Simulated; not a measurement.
## Pb(111) / 5.5 Å vacuum / Y(0001): current against voltage

Aim: the current through Pb(111) / 5.5 Å vacuum / Y(0001) against voltage, with the density solved under bias.

Method: plane-wave DFT, PBEsol, PAW files; density and current solved under bias between two reservoirs (Landauer), atoms on ideal sites; PAW set soft_1.

## 1. The structure

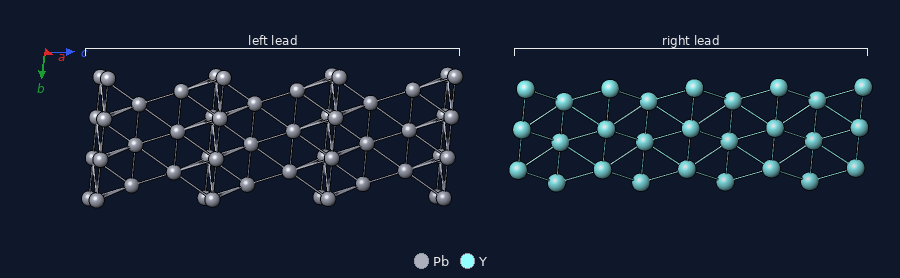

Start, viewed from the side, with the c axis across the page; lead light grey, yttrium teal. 1×3×1 cells are drawn. Some periodic images of atoms are drawn too.

The cell holds 19 atoms: 10 Pb and 9 Y. Cell: a = 3.501 Å, b = 3.501 Å, c = 70.237 Å, α = 90.0°, β = 90.0°, γ = 120.0°. It derives from Pb and Y. Regions: left lead, 10 atoms (10 Pb); right lead, 9 atoms (9 Y). Vacuum lies along c.

Coordinates:

```xyz
19
Lattice="3.5007 0.0000 0.0000 -1.7504 3.0317 0.0000 0.0000 0.0000 70.2374" Properties=species:S:1:pos:R:3
Pb    0.0000    0.0000    7.0000
Pb    0.0000    2.0212    9.8583
Pb    1.7504    1.0106   12.7167
Pb    0.0000    0.0000   15.5750
Pb    0.0000    2.0212   18.4334
Pb    1.7504    1.0106   21.2917
Pb    0.0000    0.0000   24.1501
Pb    0.0000    2.0212   27.0084
Pb    1.7504    1.0106   29.8668
Pb    0.0000    0.0000   32.7251
Y     1.7504    1.0106   38.2251
Y     0.0000    2.0212   41.3516
Y     1.7504    1.0106   44.4782
Y     0.0000    2.0212   47.6047
Y     1.7504    1.0106   50.7313
Y     0.0000    2.0212   53.8578
Y     1.7504    1.0106   56.9843
Y     0.0000    2.0212   60.1109
Y     1.7504    1.0106   63.2374
```

## 2. Current against voltage

The density is solved on a 6×6 mesh with one point along the slab's normal, since vacuum closes the cell; the transmission takes a finer 14×14 mesh, because tunnelling weighs small parts of the zone. The current is taken at 300 K, and the energy step of 0.036 eV resolves that Fermi function; the density is filled with the wider smearing of 0.1 eV, which the coarser mesh needs. The outer part of each lead acts as a reservoir. Both signs of the bias are run because the two electrodes differ.

input.yaml

```yaml
crystal:
  lattice:
    - [3.5007442523, 0.0, 0.0]
    - [-1.7503721261, 3.0317334546, 0.0]
    - [0.0, 0.0, 70.2373899345]
  atoms:
    - { symbol: Pb, position: [0.0, 0.0, 0.0996620177] }
    - { symbol: Pb, position: [0.3333333333, 0.6666666667, 0.1403575179] }
    - { symbol: Pb, position: [0.6666666667, 0.3333333333, 0.181053018] }
    - { symbol: Pb, position: [0.0, 0.0, 0.2217485182] }
    - { symbol: Pb, position: [0.3333333333, 0.6666666667, 0.2624440183] }
    - { symbol: Pb, position: [0.6666666667, 0.3333333333, 0.3031395185] }
    - { symbol: Pb, position: [0.0, 0.0, 0.3438350186] }
    - { symbol: Pb, position: [0.3333333333, 0.6666666667, 0.3845305188] }
    - { symbol: Pb, position: [0.6666666667, 0.3333333333, 0.4252260189] }
    - { symbol: Pb, position: [0.0, 0.0, 0.4659215191] }
    - { symbol: "Y", position: [0.6666666667, 0.3333333333, 0.5442273901] }
    - { symbol: "Y", position: [0.3333333333, 0.6666666667, 0.5887412142] }
    - { symbol: "Y", position: [0.6666666667, 0.3333333333, 0.6332550382] }
    - { symbol: "Y", position: [0.3333333333, 0.6666666667, 0.6777688622] }
    - { symbol: "Y", position: [0.6666666667, 0.3333333333, 0.7222826862] }
    - { symbol: "Y", position: [0.3333333333, 0.6666666667, 0.7667965102] }
    - { symbol: "Y", position: [0.6666666667, 0.3333333333, 0.8113103342] }
    - { symbol: "Y", position: [0.3333333333, 0.6666666667, 0.8558241583] }
    - { symbol: "Y", position: [0.6666666667, 0.3333333333, 0.9003379823] }
kpoints:
  mp_grid: { grid: [6, 6, 1] }
hamiltonian:
  xc: pbesol
  pseudopotentials: { kind: paw, paw: { folder: soft_1 }, xc_functional: pbe }
scf:
  occupations: { method: fermi_dirac, width: 0.1 }
  max_iter: 80
output:
  current_voltage:
    leads: [[4, 5], [13, 15]]
    bias: [0.5, -0.5, 1.0, -1.0]
    kmesh: [14, 14]
    de: 0.036
    electrode_ends: [9, 10]
  write_potential: true
  write_density: true
  volumetric_format: npy
  elf: true
```

On the command line:

```console
$ dft run input.yaml --threads 4 --pin off --max-ram 15360MiB --backend cpu --events-out ev --progress --plain --runs-dir out
```

Numbers of over 12 decimals in the logs are rounded to 6 here.

The log of the run:

```text
Engine: dft, aarch64-unknown-linux-gnu
Pseudopotentials: kind: paw
Pseudopotential: Pb, paw, valence charge 14, recommended cutoff 420 eV (normal), soft_1/Pb.paw
Pseudopotential: Y, paw, valence charge 11, recommended cutoff 420 eV (normal), soft_1/Y.paw
Functional definition: PBEsol
  exchange = pbesol_x
  correlation = pbesol_c
Crystal: 19 atoms, lattice volume = 745.452 Å³
Basis set: ecut = 420 eV, 14521 PW (Γ)
Bands: 144, of which v1, the nominal top of the filled ones, is band 120 counted from 1 (119 counted from 0)
Symmetry: 6 space group operations
Space group: P3m1 (ITA 156), of the structure as read, at distance tolerance 9.1e-5 Å
k-points: 7 of 36 (time reversal used)
Non-local potential: Pb, projectors of the file, l = 0: 2, l = 1: 2, l = 2: 2, l = 3: 1
Non-local potential: Y, projectors of the file, l = 0: 3, l = 1: 2, l = 2: 2, l = 3: 1
PAW form: soft (Blöchl's): semilocal exchange-correlation on the pseudo side does not see the compensation charge
PAW frozen core: Pb, regenerated for the run's functional, and the local potential with it (the file was generated under x = pbe(κ = 0.804, μ = 0.219515), c = pbe(β = 0.066725))
PAW frozen core: Y, regenerated for the run's functional, and the local potential with it (the file was generated under x = pbe(κ = 0.804, μ = 0.219515), c = pbe(β = 0.066725))
PAW one-centre angular grid: Pb, 590 points (default); XC on 64 Gauss nodes
PAW one-centre angular grid: Y, 590 points (default); XC on 64 Gauss nodes
Initial wavefunctions: pseudopotential atomic-orbital guess
Functional: x = pbesol(κ = 0.804, μ = 0.123457), c = pbesol(β = 0.046)
SCF iter   1: F=—  HF=-151731.478980 eV  |F-HF|=—  |Δ(HF+E_count)|=         —  Δρ=2.25e-2  dr2=2.24e3  ethr=3.10e-3  ⟨swp⟩=7.6  Hψ=3995  notcnv=0
preconditioner: auto → LDOS  [metal: Δε(μ)=0.049 eV  Ē_g=11.881 eV  σ=0.100 eV  W_gap=0.12  n_scr=164 (ndim 8)  ℏωp=17.6 eV  f_vac=0.160  D(μ)=12.25/eV (n_scr^D=38)  β→1.0]
SCF iter   2: F=—  HF=-151727.106133 eV  |F-HF|=—  |Δ(HF+E_count)|=    4.37e0  Δρ=1.74e-2  dr2=6.12e2  ethr=3.10e-3  ⟨swp⟩=6.0  Hψ=2350  notcnv=0  defer=2
SCF iter   3: F=—  HF=-151725.142148 eV  |F-HF|=—  |Δ(HF+E_count)|=    1.96e0  Δρ=3.74e-3  dr2=3.31e1  ethr=3.10e-3  ⟨swp⟩=4.1  Hψ=1866  notcnv=0  defer=1
SCF iter   4: F=—  HF=-151725.049310 eV  |F-HF|=—  |Δ(HF+E_count)|=   9.28e-2  Δρ=1.23e-3  dr2=1.14e0  ethr=3.10e-3  ⟨swp⟩=2.1  Hψ=1085  notcnv=0  defer=1
SCF iter   5: F=—  HF=-151725.046438 eV  |F-HF|=—  |Δ(HF+E_count)|=   2.87e-3  Δρ=5.08e-4  dr2=1.67e-1  ethr=4.77e-4  ⟨swp⟩=2.3  Hψ=1065  notcnv=0  defer=1
SCF iter   6: F=—  HF=-151725.046141 eV  |F-HF|=—  |Δ(HF+E_count)|=   2.97e-4  Δρ=1.76e-4  dr2=3.42e-2  ethr=6.97e-5  ⟨swp⟩=1.1  Hψ=1031  notcnv=0
SCF iter   7: F=—  HF=-151725.045982 eV  |F-HF|=—  |Δ(HF+E_count)|=   1.59e-4  Δρ=6.00e-5  dr2=2.18e-4  ethr=1.43e-5  ⟨swp⟩=1.9  Hψ=1099  notcnv=0
SCF iter   8: F=—  HF=-151725.045921 eV  |F-HF|=—  |Δ(HF+E_count)|=   6.06e-5  Δρ=2.34e-5  dr2=4.31e-5  ethr=9.14e-8  ⟨swp⟩=2.4  Hψ=1782  notcnv=0
SCF iter   9: F=—  HF=-151725.046203 eV  |F-HF|=—  |Δ(HF+E_count)|=   2.82e-4  Δρ=8.83e-6  dr2=5.97e-5  ethr=1.80e-8  ⟨swp⟩=2.0  Hψ=1126  notcnv=0
SCF iter  10: F=—  HF=-151725.046203 eV  |F-HF|=—  |Δ(HF+E_count)|=   5.99e-7  Δρ=3.20e-6  dr2=1.21e-6  ethr=1.80e-8  ⟨swp⟩=1.3  Hψ=1012  notcnv=0
SCF iter  11: F=-151725.046204 eV  HF=-151725.046204 eV  |F-HF|=4.07e-8  |Δ(HF+E_count)|=   1.45e-7  Δρ=1.75e-6  dr2=7.69e-8  ethr=4.18e-11  ⟨swp⟩=9.9  Hψ=4822  notcnv=0
SCF 1 converged in 11 iterations: F = -151725.046204 eV  dr2 = 7.69e-8
  greatest PAW one-centre occupation: 0.993 electrons in one spin orbital (limit 2), on the Y atom at site 18 (counted from 0), in its partial waves of l = 0
bias +0 V, iteration  1: dr2 4.41e-2 eV, mean Fermi level 7.5130 eV
bias +0 V, iteration  2: dr2 4.20e-4 eV, mean Fermi level 7.5161 eV
bias +0 V, iteration  3: dr2 1.81e-4 eV, mean Fermi level 7.5165 eV
bias +0 V, iteration  4: dr2 1.55e-5 eV, mean Fermi level 7.5167 eV
bias +0 V, iteration  5: dr2 8.48e-7 eV, mean Fermi level 7.5169 eV
bias +0 V, iteration  6: dr2 1.45e-7 eV, mean Fermi level 7.5170 eV
bias +0 V, iteration  7: dr2 4.57e-8 eV, mean Fermi level 7.5170 eV
bias +0.5 V, iteration  1: dr2 3.04e2 eV, mean Fermi level 7.6099 eV
bias +0.5 V, iteration  2: dr2 8.09e0 eV, mean Fermi level 7.5310 eV
bias +0.5 V, iteration  3: dr2 1.20e-1 eV, mean Fermi level 7.5158 eV
bias +0.5 V, iteration  4: dr2 1.80e-3 eV, mean Fermi level 7.5142 eV
bias +0.5 V, iteration  5: dr2 1.46e-4 eV, mean Fermi level 7.5141 eV
bias +0.5 V, iteration  6: dr2 9.92e-5 eV, mean Fermi level 7.5139 eV
bias +0.5 V, iteration  7: dr2 7.27e-6 eV, mean Fermi level 7.5140 eV
bias +0.5 V, iteration  8: dr2 7.27e-7 eV, mean Fermi level 7.5140 eV
bias +0.5 V, iteration  9: dr2 8.46e-8 eV, mean Fermi level 7.5140 eV
bias -0.5 V, iteration  1: dr2 1.14e-1 eV, mean Fermi level 7.5181 eV
bias -0.5 V, iteration  2: dr2 3.18e-3 eV, mean Fermi level 7.5188 eV
bias -0.5 V, iteration  3: dr2 1.53e-3 eV, mean Fermi level 7.5190 eV
bias -0.5 V, iteration  4: dr2 3.43e-4 eV, mean Fermi level 7.5188 eV
bias -0.5 V, iteration  5: dr2 5.08e-6 eV, mean Fermi level 7.5189 eV
bias -0.5 V, iteration  6: dr2 1.17e-6 eV, mean Fermi level 7.5189 eV
bias -0.5 V, iteration  7: dr2 2.96e-7 eV, mean Fermi level 7.5189 eV
bias -0.5 V, iteration  8: dr2 6.70e-8 eV, mean Fermi level 7.5189 eV
bias +1 V, iteration  1: dr2 2.27e0 eV, mean Fermi level 7.5052 eV
bias +1 V, iteration  2: dr2 1.33e-1 eV, mean Fermi level 7.5057 eV
bias +1 V, iteration  3: dr2 7.26e-3 eV, mean Fermi level 7.5055 eV
bias +1 V, iteration  4: dr2 1.17e-3 eV, mean Fermi level 7.5049 eV
bias +1 V, iteration  5: dr2 8.29e-5 eV, mean Fermi level 7.5049 eV
bias +1 V, iteration  6: dr2 8.45e-6 eV, mean Fermi level 7.5048 eV
bias +1 V, iteration  7: dr2 1.69e-6 eV, mean Fermi level 7.5048 eV
bias +1 V, iteration  8: dr2 2.14e-7 eV, mean Fermi level 7.5048 eV
bias +1 V, iteration  9: dr2 3.58e-8 eV, mean Fermi level 7.5047 eV
bias -1 V, iteration  1: dr2 4.64e0 eV, mean Fermi level 7.5191 eV
bias -1 V, iteration  2: dr2 2.45e-1 eV, mean Fermi level 7.5192 eV
bias -1 V, iteration  3: dr2 3.00e-2 eV, mean Fermi level 7.5198 eV
bias -1 V, iteration  4: dr2 6.19e-3 eV, mean Fermi level 7.5193 eV
bias -1 V, iteration  5: dr2 1.66e-4 eV, mean Fermi level 7.5194 eV
bias -1 V, iteration  6: dr2 7.69e-5 eV, mean Fermi level 7.5194 eV
bias -1 V, iteration  7: dr2 6.81e-6 eV, mean Fermi level 7.5194 eV
bias -1 V, iteration  8: dr2 4.77e-7 eV, mean Fermi level 7.5194 eV
bias -1 V, iteration  9: dr2 4.95e-8 eV, mean Fermi level 7.5194 eV
transmission: 84 of 816 steps passed
transmission: 164 of 816 steps passed
[...]
transmission: 816 of 816 steps passed
WARN: The output density's exchange-correlation potential varies sharply where the density is thin. Do not read a vacuum level from v_tot or v_xc, or from such a field of the output density. On a cell that repeats whose density bears no net charge and no dipole along the vacuum's axis use v_es (v_loc + v_h of the components); under efield.dipole_correction with no amplitude use v_es + v_field, which holds any externa [...]
SCF converged after 11 iterations
Free energy (F): -151725.046204 eV
Harris-Foulkes:  -151725.046204 eV  (|F-HF|=4.07e-8)
Internal energy: -151724.254110 eV  (E = F + TS)
E sigma→0 (E₀):  -151724.650157 eV
Entropy (-TS):   -0.792094 eV (-41.689 meV/atom)
Fermi energy:    7.512758 eV
--- Per-component energies (eV) ---
  E_band       = -2132.438025
  E_kinetic    = 5763.521797
  E_local      = -185193.359287  (includes V_loc(G=0)·N_el)
  E_nonlocal   = 3329.933554
  E_hartree    = 90119.905780
  E_xc         = -3627.827654
  E_vxc        = -3213.101677  (∫ρ·V_xc dr)
  E_paw        = -127302.576952  (= ΣΔE_a)
  E_vpaw       = -3059.242410  (= ΣTr[D̂ρ^β])
  E_aug_tail   = 0.000128  (compensation charges beyond the density's cutoff)
  E_ewald      = 65184.187862
  E_core_change = 1.960662  (= ΣΔE_core)
  E_smearing   = -0.792094  (= −TS)
  E_closure    = -0.000000  (closes the sum)
  Σ components = -151725.046204   (vs F -151725.046204, Δ=0.00e0)
--- Band table (eV; the first three rows and the last of 7) ---
  k-point 0: bands = [... 116 lower, 8.0693, 8.2787, 8.4530, 8.5063, 8.6027, 9.2630, 9.2630, 9.2631, ... 20 higher]
  k-point 1: bands = [... 116 lower, 8.1764, 8.3705, 8.4315, 8.4375, 8.5330, 8.6383, 8.6421, 8.7782, ... 20 higher]
  k-point 2: bands = [... 116 lower, 7.0120, 7.1461, 7.3040, 7.4535, 7.5494, 7.5784, 7.6433, 7.7733, ... 20 higher]
  k-point 6: bands = [... 116 lower, 7.1556, 7.1618, 7.1663, 7.1854, 7.1912, 7.2003, 7.2169, 7.2374, ... 20 higher]
--- Current–voltage curve ---
  leads      : [4, 5] from 7.00 to 32.73 and [13, 15] from 38.23 to 63.24 Å, reservoirs outside 23.37 and 47.32
  electrodes : end at 32.73 and 38.23 Å
  density    : 210 bands, filled at a thermal energy of 1.000e-1 eV; current at 300 K
  bias (V)   current (A)   every other point   every other energy   edges, levels   drop (V)   electrons moved   misfit (meV)   iterations
        +0      0.0000e0            0.0000e0             0.0000e0        0.0000e0     +0.000            0.00e0          239.8   7
      +0.5     9.9866e-6           1.0540e-5            9.9804e-6       8.1692e-9     +0.430           5.94e-3          174.8   9
      -0.5    -9.4538e-6          -9.9723e-6           -9.4568e-6       3.7061e-8     -0.428          -8.65e-3          258.1   8
        +1     1.5439e-5           1.5023e-5            1.5442e-5       1.3904e-8     +0.891           9.03e-3          116.0   9
        -1    -1.3899e-5          -1.3600e-5           -1.3915e-5       3.4780e-9     -0.875          -1.97e-2          266.6   9
  At 0 V the conductance is 2.3360e-5 S, 2.2010e14 S/m².
```

Run time: 17 min. Hardware: 4 threads of Arm Neoverse V1, shared host; peak memory 3.5 GiB.

Numbers from this step:

| Property | Result |
| --- | --- |
| free energy | -151725.0462 eV |
| energy at zero smearing | -151724.6502 eV |
| Fermi energy | 7.513 eV |
| conductance at 0 V | 2.20e14 S/m² |
| conductance at 0 V per cell | 0.3015 G₀ |
| current at 0.5 V | 9.99e-6 A |
| voltage drop at 0.5 V | 0.4296 V |
| current at -0.5 V | -9.45e-6 A |
| voltage drop at -0.5 V | -0.4276 V |
| current at 1 V | 1.54e-5 A |
| voltage drop at 1 V | 0.8910 V |
| current at -1 V | -1.39e-5 A |
| voltage drop at -1 V | -0.8746 V |
| cell area | 10.61 Å² |
| I/V at the lowest positive bias, per cell | 0.2578 G₀ |

Cell area 10.613 Å². The current through one cell, I by bias:

| bias (V) | current through one cell, I (μA) |
| --- | --- |
| -1.000 | -13.9 |
| -0.500 | -9.45 |
| 0.000 | 0 |
| 0.500 | 9.99 |
| 1.000 | 15.4 |

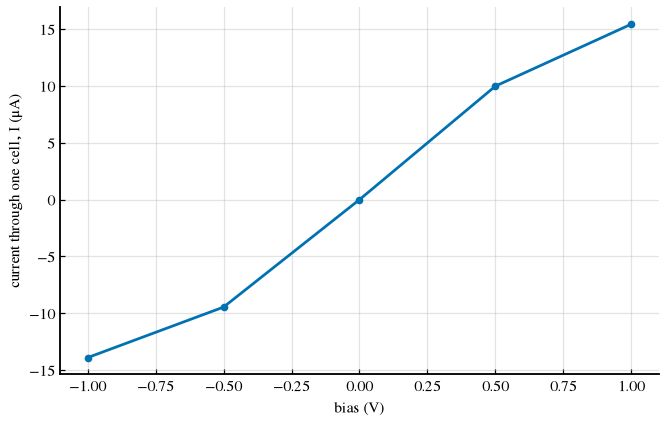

Current through one cell, I, plotted against bias.

Curves for up to five of the biases; the window between the two Fermi levels is ±V/2. The transmission per spin, zone mean by energy, zero at the mean Fermi level; read off at these points:

| energy (eV) | 0 V | 0.5 V | -0.5 V | 1 V | -1 V |
| --- | --- | --- | --- | --- | --- |
| -0.60 | - | - | - | 0.125 | 0.0589 |
| -0.40 | - | 0.164 | 0.0310 | 0.198 | 0.0383 |
| -0.20 | 0.208 | 0.250 | 0.121 | 0.218 | 0.0479 |
| 0.00 | 0.305 | 0.285 | 0.258 | 0.217 | 0.140 |
| 0.11 | 0.329 | 0.249 | 0.326 | 0.217 | 0.212 |
| 0.20 | 0.317 | 0.239 | 0.355 | 0.173 | 0.293 |
| 0.32 | - | 0.217 | 0.369 | 0.173 | 0.368 |
| 0.40 | - | 0.159 | 0.360 | 0.174 | 0.382 |
| 0.47 | - | 0.150 | 0.294 | 0.231 | 0.391 |
| 0.60 | - | - | - | 0.204 | 0.394 |
| 0.68 | - | - | - | 0.246 | 0.309 |

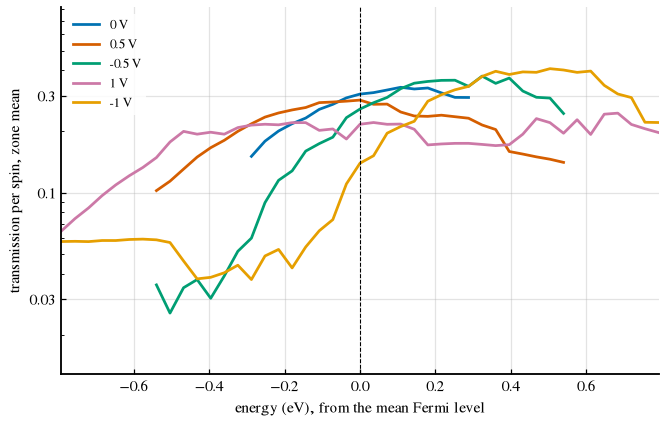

Transmission per spin, zone mean, plotted against energy.

The open channels of the leads at 0 V, zone mean by energy, zero at the Fermi level:

| energy (eV) | channels left | channels right |
| --- | --- | --- |
| -0.288 | 1.17 | 0.811 |
| -0.252 | 1.17 | 0.872 |
| -0.216 | 1.23 | 0.872 |
| -0.180 | 1.23 | 0.934 |
| -0.144 | 1.23 | 0.903 |
| -0.108 | 1.23 | 1.15 |
| -0.072 | 1.29 | 1.09 |
| -0.036 | 1.29 | 1.24 |
| 0.000 | 1.29 | 1.24 |
| 0.036 | 1.29 | 1.15 |
| 0.072 | 1.35 | 1.27 |
| 0.108 | 1.26 | 1.27 |
| 0.144 | 1.26 | 1.09 |
| 0.180 | 1.29 | 1.12 |
| 0.216 | 1.35 | 0.939 |
| 0.252 | 1.35 | 0.724 |
| 0.288 | 1.35 | 0.587 |

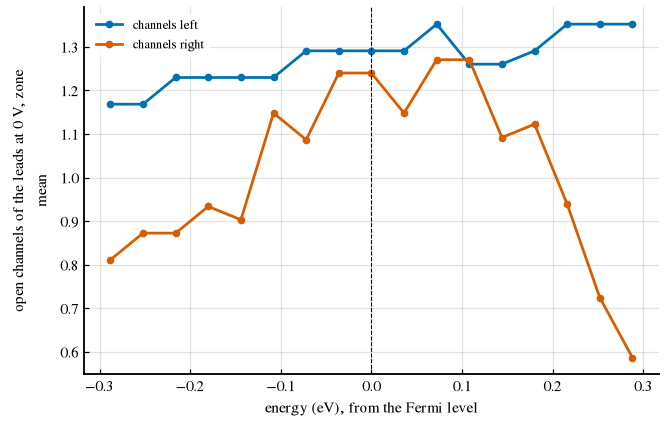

Open channels of the leads at 0 V, zone mean against energy.

[end of part 1 of 2]

[Logs are printed without paths, hosts, clocks, repeated set-up lines and the standing remarks that a program may print on its own settings, such as how far it seeks lower states.]

[Hosts, paths, dates, database ids (printed as entryN), source tags and the programs' standing remarks are cut or masked in the printed files.]
